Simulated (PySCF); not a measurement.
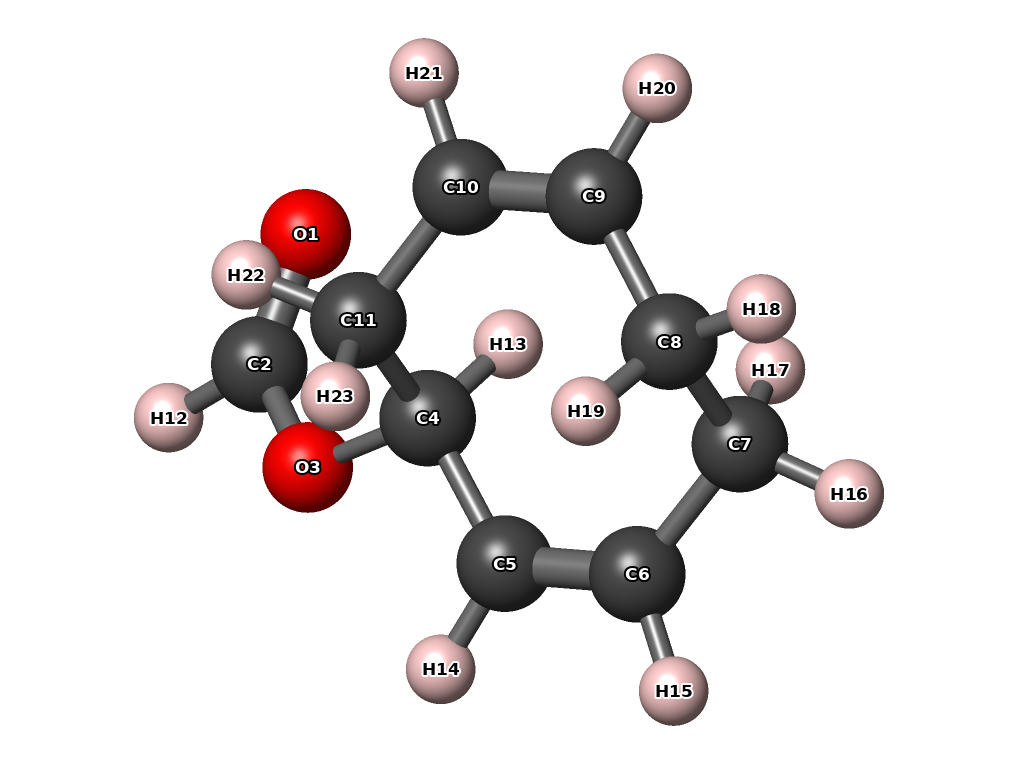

The thickness of each stick grows with its Mayer bond order. The computed structure is the end point of a PBE0-D3(BJ)/def2-SVP optimisation. No frequency run is at hand to confirm it as a minimum. Level of theory: PBE0/pcSseg-1 in acetonitrile (IEF-PCM) (PySCF 2.14.0).

Question: Which bond between heavy atoms has the lowest Mayer bond order?

Answer: O3–C4, 0.77, at 1.438 Å.

List the Mayer bond orders of O1–C2, C2–O3, O3–C4, C4–C5, C4–C11, C5–C6, C6–C7, C7–C8, C8–C9, C9–C10, C10–C11 (bonds between heavy atoms, one of each equivalent set).

| bond | Mayer order | length (Å) |
| --- | --- | --- |
| O1–C2 | 1.91 | 1.198 |
| C2–O3 | 1.16 | 1.329 |
| O3–C4 | 0.77 | 1.438 |
| C4–C5 | 1.01 | 1.499 |
| C4–C11 | 0.96 | 1.546 |
| C5–C6 | 1.95 | 1.336 |
| C6–C7 | 1.05 | 1.504 |
| C7–C8 | 0.99 | 1.550 |
| C8–C9 | 1.05 | 1.503 |
| C9–C10 | 1.94 | 1.337 |
| C10–C11 | 1.04 | 1.501 |

Cost: the PBE0/pcSseg-1 NMR shielding run behind this (23 atoms in its input) took 59 s (wall time) on one thread of Arm Neoverse V1, with a peak memory of 1.3 GiB. The host was shared with other jobs.
